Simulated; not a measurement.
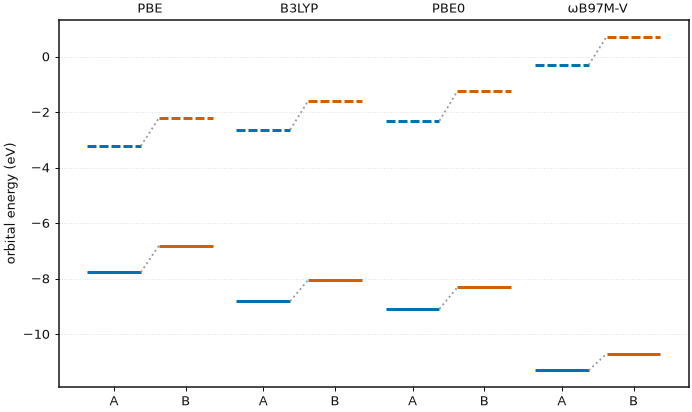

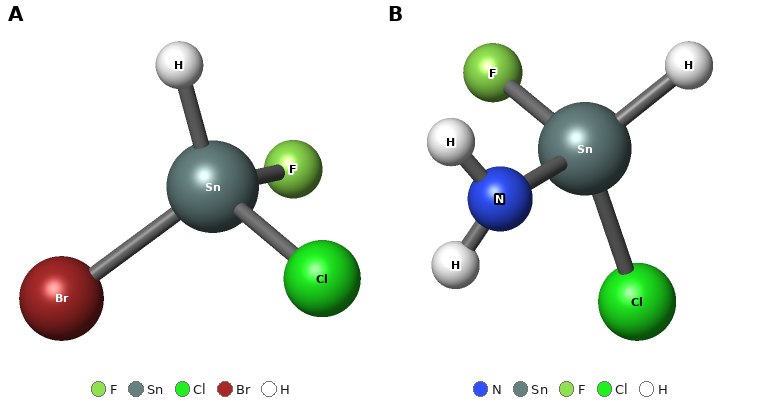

One change: A, SnHBrClF (SMILES [F][Sn@H]([Cl])[Br]), becomes B, SnNH₃ClF (SMILES [NH2][Sn@H]([F])[Cl]). Br on Sn is replaced by NH₂. HOMO (solid) and LUMO (dashed) computed in def2-TZVPP at PBE0-D4/def2-TZVP geometries, both minima by their frequencies, gas phase. Empty levels above zero depend strongly on the basis.

> What does the change do to HOMO and LUMO?

PBE: the HOMO rises by 0.94 eV, the LUMO rises by 1.00 eV, and the separation goes from 4.55 to 4.60 eV. B3LYP: the HOMO rises by 0.76 eV, the LUMO rises by 1.03 eV, and the separation goes from 6.18 to 6.45 eV. PBE0: the HOMO rises by 0.78 eV, the LUMO rises by 1.06 eV, and the separation goes from 6.78 to 7.07 eV. ωB97M-V: the HOMO rises by 0.60 eV, the LUMO rises by 1.02 eV, and the separation goes from 11.01 to 11.42 eV.

> Do the functionals agree on the effect?

They agree on the direction for both levels; the HOMO shift lies between 0.60 and 0.94 eV and the LUMO shift between 1.00 and 1.06 eV, while the separations themselves differ by up to 6.8 eV between functionals.

Caveats: core potentials past krypton; spin-orbit coupling is left out, and with Sn it can shift these values.
